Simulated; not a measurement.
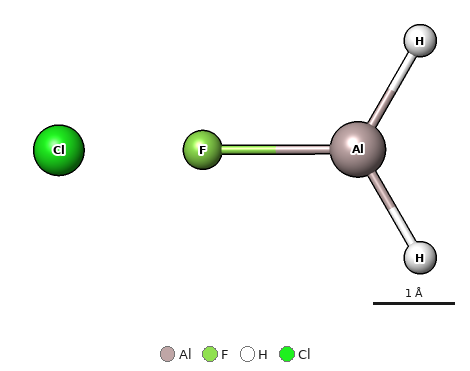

The starting structure (ball-and-stick view, seen on its broad side). Sticks mark near contacts. Bond lengths as drawn: Al–F 1.94 Å and Al–H 1.56 Å.

**Geometry relaxation, with input and output: AlH$_{2}$ClF**

AlH$_{2}$ClF, multiplicity 2, computed with UHF/def2-SVP.

The input holds or restrains some coordinates. It belongs to a series of runs on one base structure; here: pulled along the bonds that form and break, towards end B.

**Input file**
```yaml
crystal:
  periodic: [false, false, false]
  atoms:
    - { symbol: Al, position_ang: [0.0, 0.0, 0.0] }
    - { symbol: F, position_ang: [0.0, 0.0, 1.94] }
    - { symbol: H, position_ang: [1.351, 0.0, -0.78] }
    - { symbol: H, position_ang: [-1.351, 0.0, -0.78] }
    - { symbol: Cl, position_ang: [0.0, 0.0, 3.74] }
magnetization:
  spin_polarized: true
  initial_magnetization: 1
basis:
  gaussian: { orbitals: def2-SVP }
hamiltonian:
  xc: hf
relax:
  f_tol: 0.15
  max_steps: 25
  restrain:
    - { distance: [1, 4], at: 1.5, k: 30.0 }
    - { distance: [0, 1], at: 2.89, k: 30.0 }
output:
  orbitals: {}
```

Hardware: 1 thread of Arm Neoverse V1, 24 GiB of memory available, shared host.

Launched with:
```bash
dft run input.yaml --threads 1 --pin off --max-ram 2048MiB --backend cpu --events-out ev --progress --plain --runs-dir out
```

**What the program printed**
```
The last accepted step is kept in [file] (removed where the run ends without a failure and the disk answers)
Engine: dft, aarch64-unknown-linux-gnu
Functional definition: HF
  exchange = exact_x
  correlation = 0
592 factors; integrals over basis functions are off by at most 4.2e-4 eV
mean field evaluation 1: about -21812.0593 eV, gradient 1.5e1 eV
mean field evaluation 2: about -21812.1307 eV, gradient 1.5e1 eV
mean field evaluation 4: about -21813.5733 eV, gradient 2.6e0 eV
mean field evaluation 8: about -21813.6504 eV, gradient 1.2e-1 eV
mean field evaluation 16: about -21809.7321 eV, gradient 1.9e1 eV
mean field -21813.65071157 eV, -801.6368778267 hartree, gradient 1.8e-5 eV, S^2 0.756972; 0 other end points of the search recorded, 0 dependent functions left out
the calculation of the forces begins
reference -21813.65071157 eV, -801.6368778267 hartree; 21, 20 occupied and 39, 40 virtual orbitals, 592 factors
relax step   1: F+E_penalty+E_count = -21813.65071157 eV  Δ(F+E_penalty+E_count) = +0.000e0 eV  max|allowed force component| = 1.163e1 eV/Å  E_restraint = 14.88750000 eV  max|allowed force component, restraints' pulls added| = 2.587e1 eV/Å  Δτ_max = 0.0000 Å  (64 SCF iters, accepted)
  distance F 1 - Cl 4 = 1.8000 Å
  distance Al 0 - F 1 = 1.9400 Å
these checks for a lower state are left out or cut short: starts, cluster_reference, orbital_swaps, neighbouring_geometries, increment
592 factors; integrals over basis functions are off by at most 5.5e-4 eV
mean field -21812.08104215 eV, -801.5791935393 hartree, gradient 3.7e-5 eV, S^2 0.763473; 0 other end points of the search recorded, 0 dependent functions left out
the calculation of the forces begins
reference -21812.08104215 eV, -801.5791935393 hartree; 21, 20 occupied and 39, 40 virtual orbitals, 592 factors
relax step   2: F+E_penalty+E_count = -21812.08104215 eV  Δ(F+E_penalty+E_count) = +1.570e0 eV  max|allowed force component| = 1.140e1 eV/Å  E_restraint = 6.66223748 eV  max|allowed force component, restraints' pulls added| = 1.469e1 eV/Å  Δτ_max = 0.1953 Å  (52 SCF iters, accepted)
  distance F 1 - Cl 4 = 1.7531 Å
  distance Al 0 - F 1 = 2.2735 Å
these checks for a lower state are left out or cut short: starts, cluster_reference, orbital_swaps, neighbouring_geometries, increment
592 factors; integrals over basis functions are off by at most 6.3e-4 eV
mean field evaluation 32: about -21810.2238 eV, gradient 5.6e0 eV
mean field -21810.80986568 eV, -801.5324786657 hartree, gradient 1.5e-5 eV, S^2 0.823760; 0 other end points of the search recorded, 0 dependent functions left out
the calculation of the forces begins
reference -21810.80986568 eV, -801.5324786657 hartree; 21, 20 occupied and 39, 40 virtual orbitals, 592 factors
relax step   3: F+E_penalty+E_count = -21810.80986568 eV  Δ(F+E_penalty+E_count) = +1.271e0 eV  max|allowed force component| = 4.409e0 eV/Å  E_restraint = 1.68409249 eV  max|allowed force component, restraints' pulls added| = 9.649e0 eV/Å  Δτ_max = 0.1958 Å  (66 SCF iters, accepted)
  distance F 1 - Cl 4 = 1.6992 Å
  distance Al 0 - F 1 = 2.6205 Å
these checks for a lower state are left out or cut short: starts, cluster_reference, orbital_swaps, neighbouring_geometries, increment
592 factors; integrals over basis functions are off by at most 8.8e-4 eV
mean field -21810.59547222 eV, -801.5245998515 hartree, gradient 8.3e-6 eV, S^2 0.753251; 0 other end points of the search recorded, 0 dependent functions left out
the calculation of the forces begins
reference -21810.59547222 eV, -801.5245998515 hartree; 21, 20 occupied and 39, 40 virtual orbitals, 592 factors
relax step   4: F+E_penalty+E_count = -21810.59547222 eV  Δ(F+E_penalty+E_count) = +2.144e-1 eV  max|allowed force component| = 3.526e0 eV/Å  E_restraint = 0.03355536 eV  max|allowed force component, restraints' pulls added| = 2.123e0 eV/Å  Δτ_max = 0.1946 Å  (64 SCF iters, accepted)
  distance F 1 - Cl 4 = 1.5467 Å
  distance Al 0 - F 1 = 2.8972 Å
these checks for a lower state are left out or cut short: starts, cluster_reference, orbital_swaps, neighbouring_geometries, increment
592 factors; integrals over basis functions are off by at most 7.3e-4 eV
mean field evaluation 64: about -21811.1254 eV, gradient 6.8e-5 eV
mean field -21811.12535503 eV, -801.5440726857 hartree, gradient 6.8e-5 eV, S^2 0.754796; 0 other end points of the search recorded, 0 dependent functions left out
the calculation of the forces begins
reference -21811.12535503 eV, -801.5440726857 hartree; 21, 20 occupied and 39, 40 virtual orbitals, 592 factors
relax step   5: F+E_penalty+E_count = -21811.12535503 eV  Δ(F+E_penalty+E_count) = -5.299e-1 eV  max|allowed force component| = 1.571e0 eV/Å  E_restraint = 0.12235473 eV  max|allowed force component, restraints' pulls added| = 1.069e0 eV/Å  Δτ_max = 0.1957 Å  (51 SCF iters, accepted)
  distance F 1 - Cl 4 = 1.5880 Å
  distance Al 0 - F 1 = 2.9102 Å
these checks for a lower state are left out or cut short: starts, cluster_reference, orbital_swaps, neighbouring_geometries, increment
592 factors; integrals over basis functions are off by at most 8.1e-4 eV
mean field -21811.12226519 eV, -801.5439591361 hartree, gradient 4.3e-5 eV, S^2 0.754173; 0 other end points of the search recorded, 0 dependent functions left out
the calculation of the forces begins
reference -21811.12226519 eV, -801.5439591361 hartree; 21, 20 occupied and 39, 40 virtual orbitals, 592 factors
relax step   6: F+E_penalty+E_count = -21811.12226519 eV  Δ(F+E_penalty+E_count) = +3.090e-3 eV  max|allowed force component| = 2.413e0 eV/Å  E_restraint = 0.08057227 eV  max|allowed force component, restraints' pulls added| = 9.459e-1 eV/Å  Δτ_max = 0.1449 Å  (50 SCF iters, accepted)
  distance F 1 - Cl 4 = 1.5658 Å
  distance Al 0 - F 1 = 2.9222 Å
these checks for a lower state are left out or cut short: starts, cluster_reference, orbital_swaps, neighbouring_geometries, increment
592 factors; integrals over basis functions are off by at most 7.8e-4 eV
mean field -21811.14713542 eV, -801.5448731003 hartree, gradient 4.7e-5 eV, S^2 0.754227; 0 other end points of the search recorded, 0 dependent functions left out
the calculation of the forces begins
reference -21811.14713542 eV, -801.5448731003 hartree; 21, 20 occupied and 39, 40 virtual orbitals, 592 factors
relax step   7: F+E_penalty+E_count = -21811.14713542 eV  Δ(F+E_penalty+E_count) = -2.487e-2 eV  max|allowed force component| = 2.068e0 eV/Å  E_restraint = 0.08720974 eV  max|allowed force component, restraints' pulls added| = 2.002e-1 eV/Å  Δτ_max = 0.0440 Å  (48 SCF iters, accepted)
  distance F 1 - Cl 4 = 1.5748 Å
  distance Al 0 - F 1 = 2.9049 Å
these checks for a lower state are left out or cut short: starts, cluster_reference, orbital_swaps, neighbouring_geometries, increment
592 factors; integrals over basis functions are off by at most 7.9e-4 eV
mean field -21811.14174078 eV, -801.5446748507 hartree, gradient 1.6e-5 eV, S^2 0.754112; 0 other end points of the search recorded, 0 dependent functions left out
the calculation of the forces begins
reference -21811.14174078 eV, -801.5446748507 hartree; 21, 20 occupied and 39, 40 virtual orbitals, 592 factors
relax step   8: F+E_penalty+E_count = -21811.14174078 eV  Δ(F+E_penalty+E_count) = +5.395e-3 eV  max|allowed force component| = 2.192e0 eV/Å  E_restraint = 0.08148048 eV  max|allowed force component, restraints' pulls added| = 5.315e-2 eV/Å  Δτ_max = 0.0041 Å  (50 SCF iters, accepted)
  distance F 1 - Cl 4 = 1.5718 Å
  distance Al 0 - F 1 = 2.9064 Å
592 factors; integrals over basis functions are off by at most 7.9e-4 eV
mean field evaluation 96: about -21811.1314 eV, gradient 5.4e-1 eV
mean field evaluation 128: about -21811.1345 eV, gradient 3.9e-1 eV
mean field evaluation 160: about -21808.9520 eV, gradient 6.5e0 eV
```

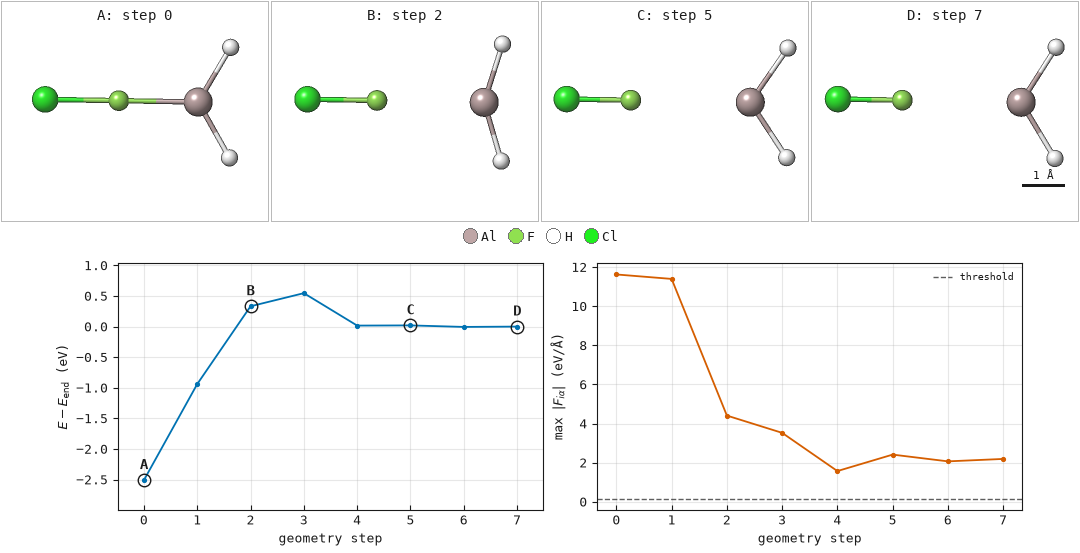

Frames of the restrained relaxation (ball-and-stick view, seen at a tilt) above the curves, on which the letters mark them (the first geometry is step 0 here and step 1 in the log).

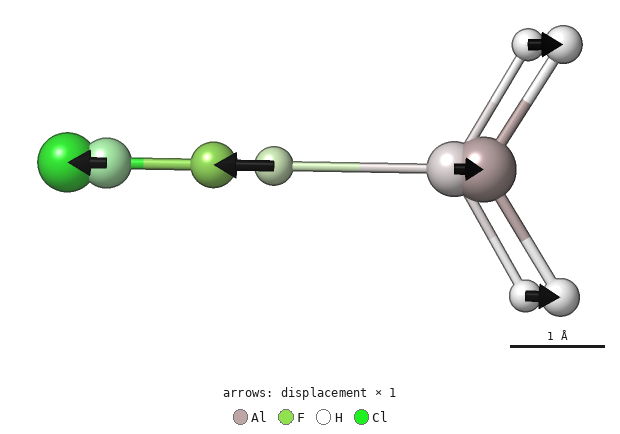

Start (faint) and end (solid) with the displacements as black arrows, at true length (ball-and-stick view, seen at a tilt). The two geometries are laid on each other by the best rigid fit. After 7 geometry steps the energy has risen by 2.509 eV. The largest force component goes from 12 to 2.2 eV/Å. F2 moves most after the best rigid fit: 0.65 Å. Largest moves by element: F 0.65 Å, Cl 0.42 Å, H 0.38 Å, Al 0.32 Å. Distances before and after: Al1–F2 1.940 → 2.906 Å, F2–Cl5 1.800 → 1.572 Å, Al1–H3 1.560 → 1.598 Å. Bonds break: Al1–F2 (1.94 → 2.91 Å). Among the angles that change: H3–Al1–H4 120.0° → 116.6°. (Atoms are counted from 1 in the order of the input.)

```
mean field -21811.14174078 eV, -801.5446748507 hartree, gradient 1.6e-5 eV, S^2 0.754112; 3 other end points of the search recorded, 0 dependent functions left out
the calculation of the forces begins
reference -21811.14174078 eV, -801.5446748507 hartree; 21, 20 occupied and 39, 40 virtual orbitals, 592 factors
Total energy: -21811.14174078 eV, -801.5446748507 hartree
Atom 0 at     0.000000     0.000000    -0.316726 Å, force     0.000000     0.000000    -0.471380 eV/Å
Atom 1 at    -0.000000    -0.000000     2.589705 Å, force    -0.000000     0.000000    -1.715661 eV/Å
Atom 2 at     1.359645     0.000000    -1.157266 Å, force    -0.008040    -0.000000    -0.002352 eV/Å
Atom 3 at    -1.359645     0.000000    -1.157266 Å, force     0.008040    -0.000000    -0.002352 eV/Å
Atom 4 at     0.000000     0.000000     4.161553 Å, force    -0.000000    -0.000000     2.191746 eV/Å
Dipole moment:    -0.000000    -0.000000     0.522304 e Å
```

**Trajectory as extended XYZ (Å, eV, eV/Å), 8 frames, from step=1 to step=8**
```
5
Properties=species:S:1:pos:R:3:forces:R:3 step=1 energy=-21813.65071
Al    0.0000    0.0000    0.0000    0.0000   0.0000   2.8541
F     0.0000    0.0000    1.9400    0.0000   0.0000 -11.6251
H     1.3510    0.0000   -0.7800    0.1818   0.0000   0.3537
H    -1.3510    0.0000   -0.7800   -0.1818   0.0000   0.3537
Cl    0.0000    0.0000    3.7400    0.0000   0.0000   8.0636
5
Properties=species:S:1:pos:R:3:forces:R:3 step=2 energy=-21812.08104
Al    0.0000    0.0000   -0.1953    0.0000   0.0000   3.9024
F     0.0000    0.0000    2.0782    0.0000   0.0000 -11.3971
H     1.3847    0.0000   -0.7972    0.7576   0.0000  -0.2126
H    -1.3847    0.0000   -0.7972   -0.7576   0.0000  -0.2126
Cl    0.0000    0.0000    3.8313    0.0000   0.0000   7.9201
5
Properties=species:S:1:pos:R:3:forces:R:3 step=3 energy=-21810.80987
Al    0.0000    0.0000   -0.3911    0.0000   0.0000   2.8418
F     0.0000    0.0000    2.2295    0.0000   0.0000  -4.4091
H     1.4304    0.0000   -0.8235    1.0907   0.0000  -0.9603
H    -1.4304    0.0000   -0.8235   -1.0907   0.0000  -0.9603
Cl    0.0000    0.0000    3.9286    0.0000   0.0000   3.4879
5
Properties=species:S:1:pos:R:3:forces:R:3 step=4 energy=-21810.59547
Al    0.0000    0.0000   -0.4731    0.0000   0.0000   1.6881
F     0.0000    0.0000    2.4241    0.0000   0.0000  -2.9343
H     1.4714    0.0000   -0.9009    0.5731   0.0000  -1.1398
H    -1.4714    0.0000   -0.9009   -0.5731   0.0000  -1.1398
Cl    0.0000    0.0000    3.9708    0.0000   0.0000   3.5258
5
Properties=species:S:1:pos:R:3:forces:R:3 step=5 energy=-21811.12536
Al    0.0000    0.0000   -0.3671    0.0000   0.0000  -0.0622
F     0.0000    0.0000    2.5431    0.0000   0.0000  -1.1106
H     1.4369    0.0000   -1.0936   -0.3203   0.0000  -0.1993
H    -1.4369    0.0000   -1.0936    0.3203   0.0000  -0.1993
Cl    0.0000    0.0000    4.1311    0.0000   0.0000   1.5714
5
Properties=species:S:1:pos:R:3:forces:R:3 step=6 energy=-21811.12227
Al    0.0000    0.0000   -0.2963    0.0000   0.0000  -0.9395
F     0.0000    0.0000    2.6259    0.0000   0.0000  -1.9554
H     1.3393    0.0000   -1.2007   -0.0931   0.0000   0.2408
H    -1.3393    0.0000   -1.2007    0.0931   0.0000   0.2408
Cl    0.0000    0.0000    4.1918    0.0000   0.0000   2.4132
5
Properties=species:S:1:pos:R:3:forces:R:3 step=7 energy=-21811.14713
Al    0.0000    0.0000   -0.3141    0.0000   0.0000  -0.5262
F     0.0000    0.0000    2.5908    0.0000   0.0000  -1.5957
H     1.3586    0.0000   -1.1612   -0.0278   0.0000   0.0271
H    -1.3586    0.0000   -1.1612    0.0278   0.0000   0.0271
Cl    0.0000    0.0000    4.1656    0.0000   0.0000   2.0677
5
Properties=species:S:1:pos:R:3:forces:R:3 step=8 energy=-21811.14174
Al    0.0000    0.0000   -0.3167    0.0000   0.0000  -0.4714
F     0.0000    0.0000    2.5897    0.0000   0.0000  -1.7157
H     1.3596    0.0000   -1.1573   -0.0080   0.0000  -0.0024
H    -1.3596    0.0000   -1.1573    0.0080   0.0000  -0.0024
Cl    0.0000    0.0000    4.1616    0.0000   0.0000   2.1917
```

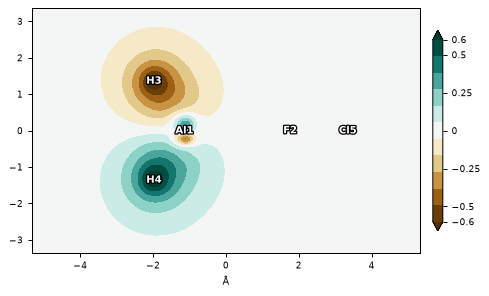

The HOMO−1 (α) on the molecular plane (values in Å⁻³ᐟ²; the overall sign is arbitrary). Its weight (Hirshfeld) is mainly on Al1 (35 %), H3 (30 %) and H4 (30 %); it is symmetric in the molecular plane (σ or in-plane lone-pair type). Its energy is −11.61 eV.

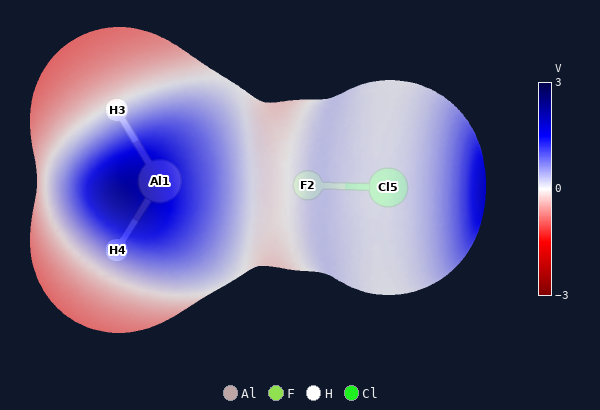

The electrostatic potential painted on the density surface at 0.001 e/bohr³, seen at a tilt; red is negative and blue positive. A positive charge is drawn to the negative regions and a negative charge to the positive ones.

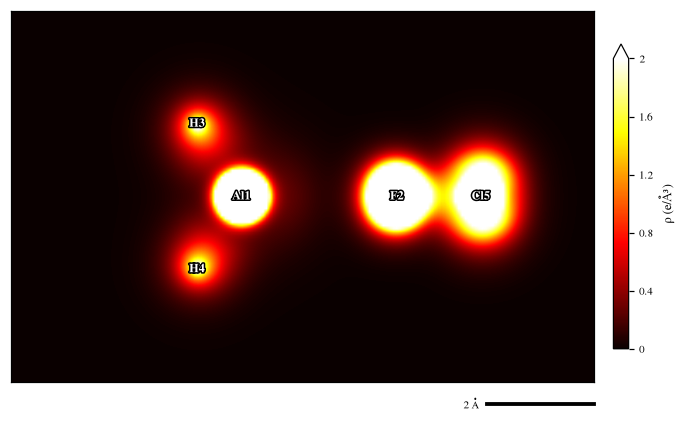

Electron density on the molecular plane. The section cuts through Al, F, H and Cl sites.

**Key numbers**

- outcome: converged under the restraints of the input
- total energy: −21811.1417 eV
- mean-field energy: −21811.1417 eV
- ⟨S²⟩: 0.754
- largest force (length of the vector) at the end, held atoms and coordinates included: 2.192 eV/Å
- wall time: 9.2 s
- peak memory: 0.12 GiB
